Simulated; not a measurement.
# Structure of SbAs

SbAs in the hexagonal space group P6₃mc, with a = 4.826 Å and c = 5.951 Å. This is the relaxed structure, by LDA.

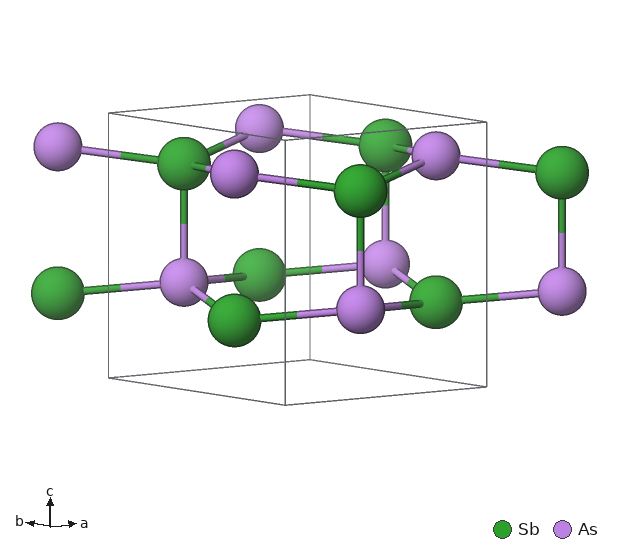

The frame is the conventional cell.

Around each Sb lie four As, one at 2.66 Å and three at 2.80 Å. Around each As lie four Sb, one at 2.66 Å and three at 2.80 Å. Taken together, the bonds run through the whole crystal in three dimensions.

The conventional cell holds 2 formula units in 120.0 Å³, which makes a density of 5.44 g/cm³. The structure was constructed for the calculation and doesn't come from an experiment.

Measured cost: 16 s on 4 threads of Intel Xeon 6975P-C (Granite Rapids), shared host (cell relaxation, LDA, SbAs, 4 atoms, k-mesh 12×12×8, cutoff 420 eV).
